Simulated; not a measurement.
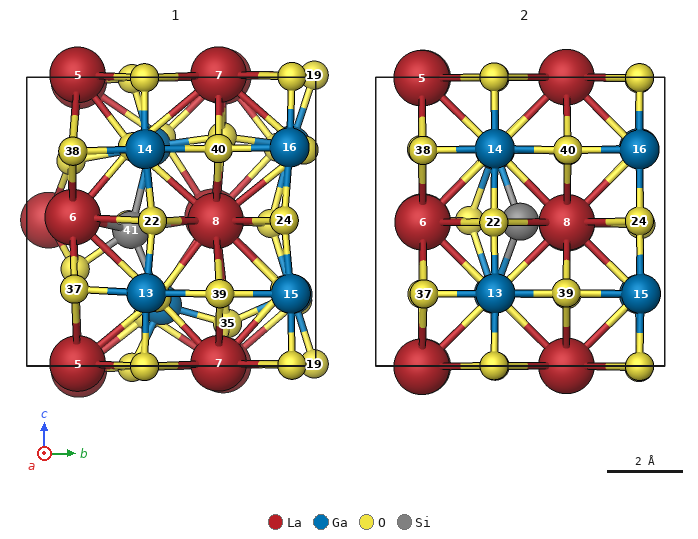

Two geometries of a defect cell of composition La8Ga8O24Si (cell charge −1), drawn at one scale. One is the start of a relaxation, the other its converged end. A ball-and-stick model of the cell of the calculation (origin shifted), seen along the a axis.

Computed with an electronic-structure code, DFT, PBEsol, PAW, plane waves. (plane-wave cutoff 420 eV; k-point mesh 1 × 1 × 1; mesh shifted by (0.25, 0.25, 0.25); collinear spin; atoms relaxed in a fixed cell; force threshold 0.03 eV/Å; at most 80 steps)

> Which geometry has the lower energy?

Structure 1 is the relaxed one. Over 19 geometry steps the energy falls by 15.695 eV per cell of the calculation. The largest force component goes from 23 to 0.029 eV/Å. The largest move is that of the Si atom, 1.33 Å roughly along [−2 −3 −1]. Largest moves by element: Si 1.33 Å, O 1.08 Å, La 0.68 Å, Ga 0.55 Å. The cell stays as it was. Some distances before and after: O–Si 3.341 → 1.844 Å, La–O 2.865 → 4.203 Å, La–Si 1.772 → 3.013 Å, O–Si 2.413 → 3.598 Å. Near contacts open: Ga–O (1.92 → 2.52 Å), La–O (2.71 → 3.54 Å), La–O (2.73 → 3.69 Å), La–O (2.73 → 3.76 Å). Bond angles that change, for instance: La–O–Si 178.0° → 98.1°, La–Si–O 70.0° → 141.3°, O–Ga–Si 71.5° → 128.0°. The run took 2.9 min on 7 threads of Arm Neoverse-V2, peak memory 1.6 GiB.

Limits of the set-up: the periodic images lie only 7.7 Å apart, so the values are limited by the cell's size; the cell is charged, on a uniform background, and energies carry no finite-size correction.
